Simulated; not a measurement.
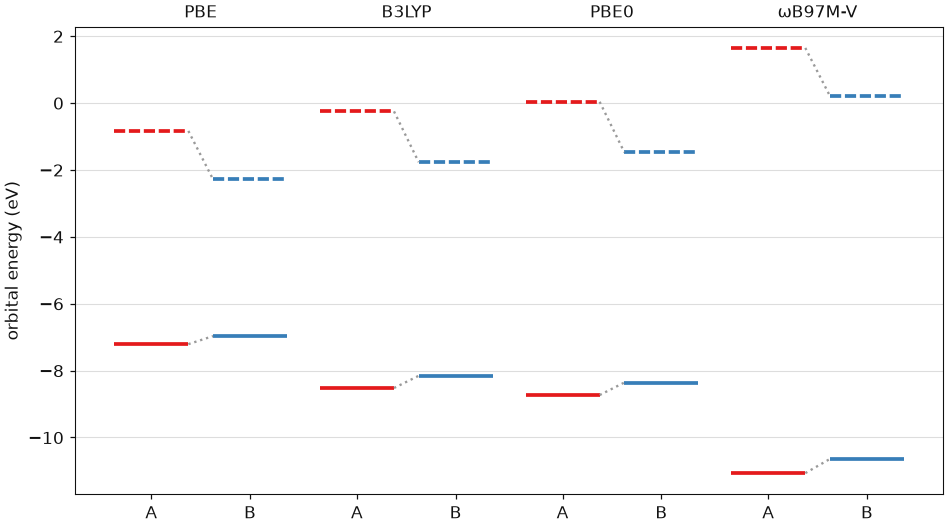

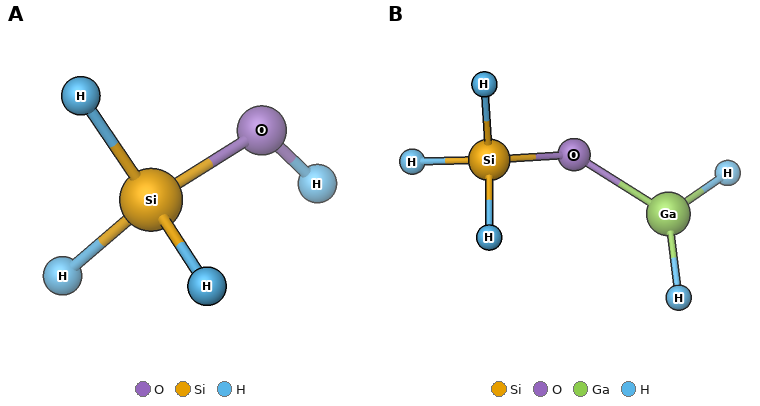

One change: A, SiH₄O (SMILES O[SiH3]), becomes B, GaSiH₅O (SMILES [SiH3][O][GaH2]). H on O is replaced by GaH₂. HOMO (solid) and LUMO (dashed) computed in def2-TZVPP at PBE0-D4/def2-TZVP geometries, both minima by their frequencies, gas phase. Empty levels above zero depend strongly on the basis.

**What does the change do to HOMO and LUMO?**

PBE: the HOMO rises by 0.24 eV, the LUMO falls by 1.45 eV, and the separation goes from 6.38 to 4.69 eV. B3LYP: the HOMO rises by 0.36 eV, the LUMO falls by 1.52 eV, and the separation goes from 8.27 to 6.39 eV. PBE0: the HOMO rises by 0.37 eV, the LUMO falls by 1.51 eV, and the separation goes from 8.77 to 6.88 eV. ωB97M-V: the HOMO rises by 0.42 eV, the LUMO falls by 1.44 eV, and the separation goes from 12.71 to 10.85 eV.

**Do the functionals agree on the effect?**

They agree on the direction for both levels; the HOMO shift lies between 0.24 and 0.42 eV and the LUMO shift between −1.52 and −1.44 eV, while the separations themselves differ by up to 6.3 eV between functionals.
